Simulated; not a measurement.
# The band structure of 1T-PtS₂ monolayer in an electric field

1T-PtS₂ monolayer; a = 3.542 Å in the plane. Computed with PBE (a plane-wave cutoff of 420 eV and 18 × 18 × 1 k-points). The field stands at right angles to the layer. Each panel has its zero at its own valence-band top.

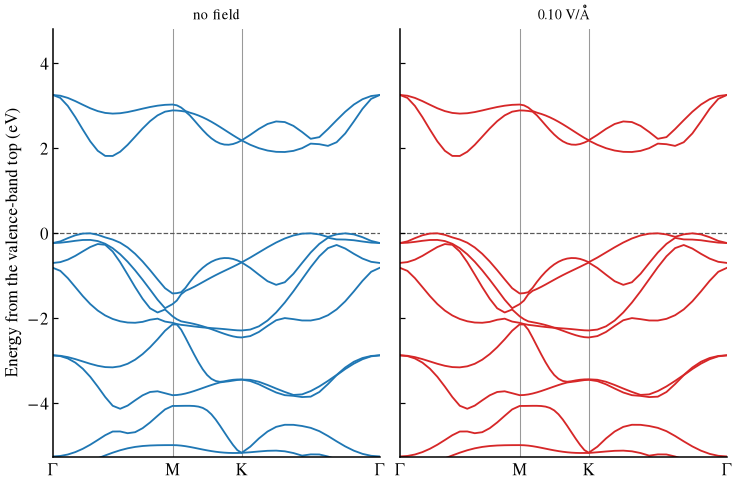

| field | gap on the path (eV) | smallest vertical gap (eV) | valence top | conduction bottom |
| --- | --- | --- | --- | --- |
| no field | 1.82 | 1.92 | between K and Γ (about 50 % of the way from K) | between M and Γ (about 50 % of the way from M) |
| 0.10 V/Å | 1.82 | 1.92 | between K and Γ (about 50 % of the way from K) | between M and Γ (about 50 % of the way from M) |

The gap on this path changes by less than 0.01 eV. PBE as a rule gives too small a gap, so the measured one is probably larger. Spin–orbit coupling is left out.

What the underlying runs cost (PBE-D3(BJ), PtS2, 3 atoms, k-mesh 18×18×1, cutoff 420 eV), all on 2 threads of Arm Neoverse V2, shared host:

| run | wall time |
| --- | --- |
| SCF, bands and DOS | 12 s |
| SCF and bands | 13 s |
